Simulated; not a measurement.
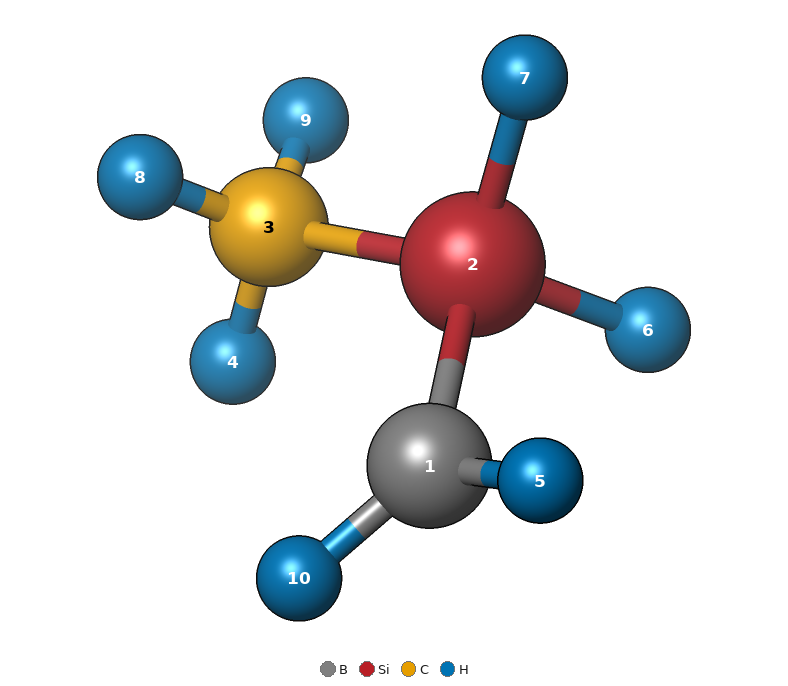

The atoms are numbered. The computed structure is the end point of a PBE0-D4/def2-TZVP optimisation. No frequency run is at hand to confirm it as a minimum.

Which atoms are bonded, and how long are the bonds?

| bond | length (Å) |
| --- | --- |
| B1–Si2 | 2.009 |
| B1–H5 | 1.197 |
| B1–H10 | 1.197 |
| Si2–C3 | 1.876 |
| Si2–H6 | 1.498 |
| Si2–H7 | 1.494 |
| C3–H4 | 1.092 |
| C3–H8 | 1.093 |
| C3–H9 | 1.092 |

The PBE0-D4/def2-TZVP run behind this (10 atoms in its input) took 30 s (wall time) on 2 threads of Arm Neoverse V2. The host was shared, and the program was a development build.
